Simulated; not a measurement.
# States layer by layer in MoSi₂As₄ monolayer

The density of states of MoSi₂As₄ monolayer, projected onto the atoms of each layer (PBE-D3(BJ), 18 × 18 k-points in the plane). Symbols along the top name the layers, the dashed line is the valence edge. The brightest or darkest 1 % of values share one colour.

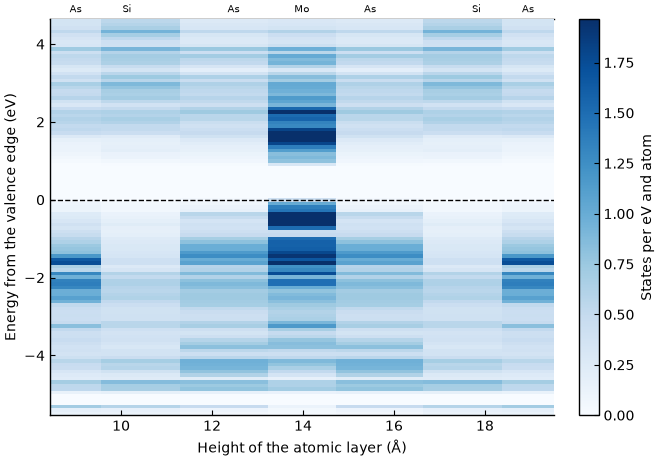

On this mesh of k-points the gap is 0.84 eV, and no layer has states in it. In the top 1 eV of the valence band the Mo layer at 14.0 Å has the most states per atom (1.47 per eV), in the lowest 1 eV of the conduction band the Mo layer at 14.0 Å (1.47). Only some of the empty bands were computed, so the map stops below the last of them and may lack states near its top. The sheet is a model: the run doesn't tell whether it can be made.

Cost of the run (SCF, bands and DOS, PBE-D3(BJ), Si2MoAs4, 7 atoms, k-mesh 18×18×1, cutoff 420 eV): 27 s of wall time on 4 threads of Arm Neoverse V2, shared host.
